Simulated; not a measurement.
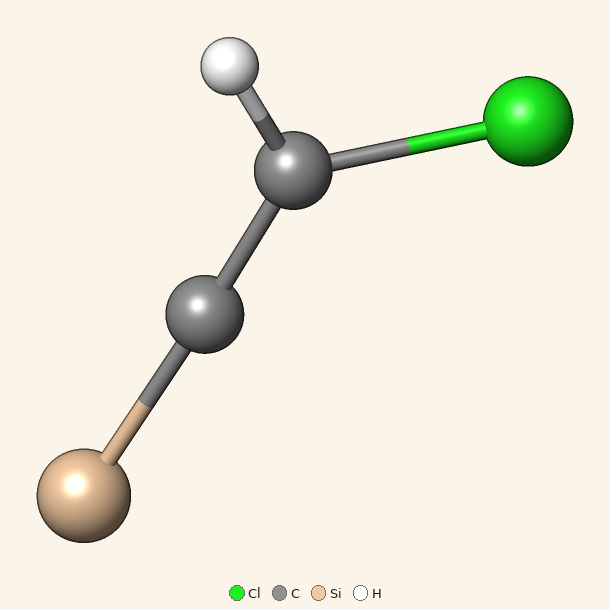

Rendered structure (ball-and-stick style). Every bond is drawn as one stick, whatever its order.

Computed geometry: PBE0-D4/def2-TZVP optimisation. No frequency run is at hand to confirm it as a minimum.

**Which formula does it have?**

C₂HClSi, 5 atoms: 2 carbon, 1 hydrogen, 1 chlorine and 1 silicon.

**What is the point group of this geometry?**

Cs.

**Count the bonded pairs by element.**

1 C–Si, 1 C–Cl, 1 C–C, 1 C–H. Sticks follow a distance rule.

The parts below concern this one geometry. Atoms keep their numbers from picture to picture.

### Geometry

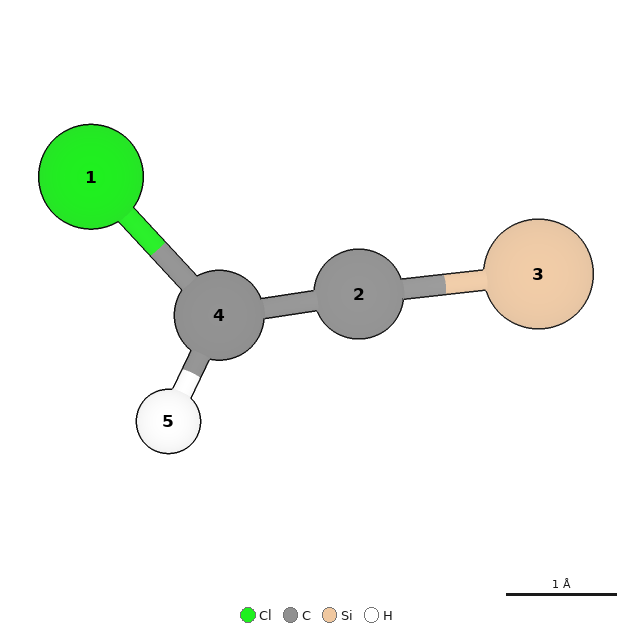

No frequency run is at hand to confirm it as a minimum.

**Describe the coordination of atom 2.**

C2 has 2 neighbours (Si3 at 1.68, C4 at 1.31 Å); the arrangement is linear.

**What is the geometry at C4?**

C4 has 3 neighbours (Cl1 at 1.73, C2 at 1.31, H5 at 1.09 Å); the arrangement is trigonal planar.

### Electronic properties

No frequency run is at hand to confirm it as a minimum. Method: RKS PBE0-D4/def2-TZVPP.

What does the calculation give?

- HOMO energy (Kohn–Sham orbital): −6.64 eV
- LUMO energy (Kohn–Sham orbital): −3.23 eV
- HOMO–LUMO gap: 3.41 eV

### Dipole moment

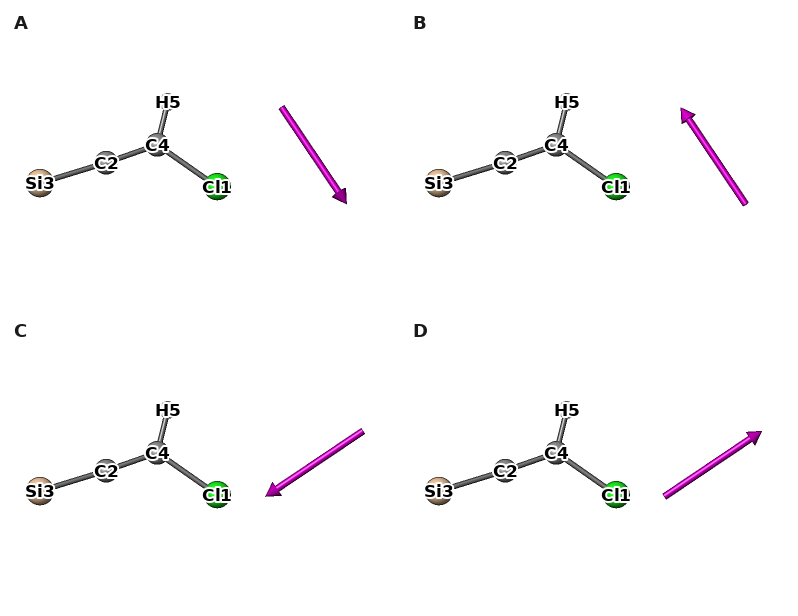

The same molecule four times, each with an arrow. No frequency run is at hand to confirm it as a minimum. Level of theory: RKS PBE0-D4/def2-TZVP.

**Which arrow points along the dipole moment, from the negative to the positive end?**

B. The dipole moment is 0.93 D; it points from the side of Cl1 to the side of Si3, H5 (the outermost atoms at the two ends).

### Charges

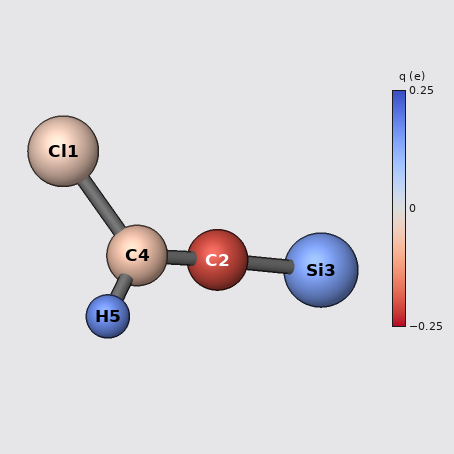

Atoms are coloured by their Mulliken charges. No frequency run is at hand to confirm it as a minimum. Method: RKS PBE0-D4/def2-TZVP.

**Which atom carries the highest charge (most positive or least negative)?**

H5 (0.17 e).

**And the lowest?**

C2 (−0.21 e).

List the Mulliken charges.

```tsv
atom	value (e)
Cl1	−0.05
C2	−0.21
Si3	0.14
C4	−0.06
H5	0.17
```

Mulliken values depend strongly on the basis set and can even reverse the polarity of a bond.

Wall times with 5 atoms in the input: PBE0-D4/def2-TZVPP, 2.1 s; PBE0-D4/def2-TZVP, 19 s. They ran on 2 threads of Arm Neoverse V2. Launch command: `dft run in.yaml --threads 2 --pin off --events-out ev --progress --plain --max-ram 4352MiB`. Each time covers all that its run computed. The hosts were shared, so the times are rough. The program was a development build.
